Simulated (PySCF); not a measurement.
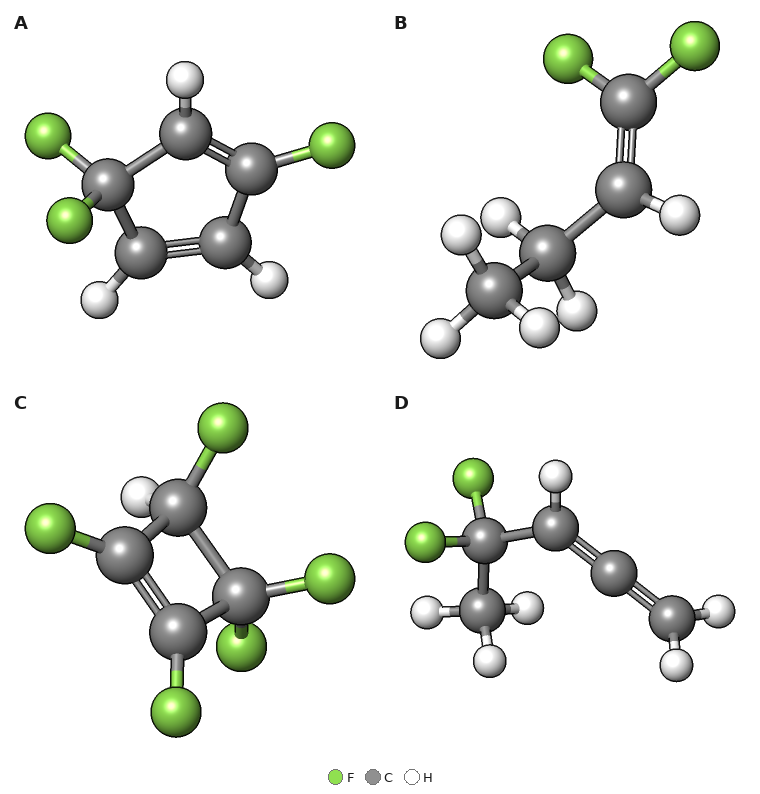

Simulated data, not a measurement (program: PySCF).

### Match each picture to its SMILES.
(1) FC1=CC(F)(F)C=C1
(2) FC1=C(F)C(F)(F)[C@@H]1F
(3) CCC=C(F)F
(4) C=C=CC(C)(F)F

A is (1), B is (3), C is (2), D is (4).

Run times: 4 timed runs behind this (inputs of 10 to 13 atoms) took 42 to 72 s of wall time each, on one thread of Arm Neoverse V1. The hosts were shared with other jobs, which can slow a run.
